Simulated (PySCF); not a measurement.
Single-point calculation, with input and output: BSiH4O2F

- system: BSiH4O2F
- method: PBE/6-31G*, RKS (PySCF 2.14.0)

A bond length was changed on purpose from its optimised value.

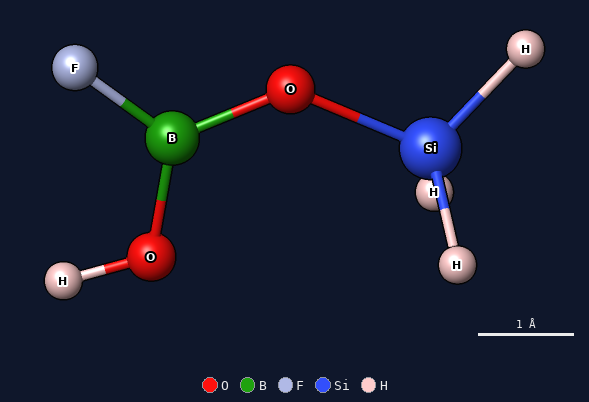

Fig. 1: The input geometry (ball-and-stick view, seen at a tilt). Sticks are drawn by distance; a stretched bond gets none, so the picture shows separate pieces.

## Input file (calc.py)
```python
from pyscf import gto, dft

mol = gto.M(
    atom='''
O     -2.313539     1.347452     1.899866
B     -0.010530     2.482044     1.821821
F      0.212647     4.926782     2.398565
O      2.076295     1.177755     1.167031
Si     2.502050    -1.811414     0.352181
H     -3.652221     2.468438     2.391384
H      5.237807    -2.111880    -0.150297
H      0.291963    -2.697773    -3.113891
H      1.715924    -3.504798     2.443730
''',
    verbose=3,
    max_memory=1860,
    unit='bohr',
    basis='6-31g*',
    charge=0,
    spin=0,
)

ks = dft.RKS(mol, xc='pbe')
ks.grids.level = 5
ks.conv_tol = 1e-10
ks.kernel()
if not ks.converged:
    ks = ks.newton().run(ks.mo_coeff, ks.mo_occ)

e_tot = ks.e_tot
print('Final energy', e_tot)
```

Launch command:
```bash
OMP_NUM_THREADS=1 python calc.py
```

## What the program printed
```
converged SCF energy = -566.67989484703
Final energy -566.6798948470304
```

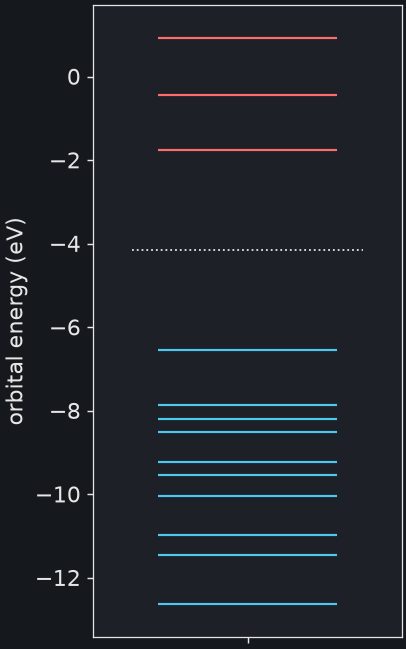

Fig. 2: Orbital energies near the frontier; the dotted line parts filled from empty levels, and levels within 0.02 eV of each other stand side by side. Highest filled −6.54 eV, lowest empty −1.76 eV, 4.78 eV apart.

## Key numbers

```csv
quantity,value
outcome,converged
total energy,−566.679895 hartree
basis functions,82
HOMO,−6.54 eV
LUMO,−1.76 eV
dipole moment,1.45 D
hardware,"1 thread of Arm Neoverse V2, 112 GiB of memory available, shared host"
wall time,22 s
peak memory,0.42 GiB
```
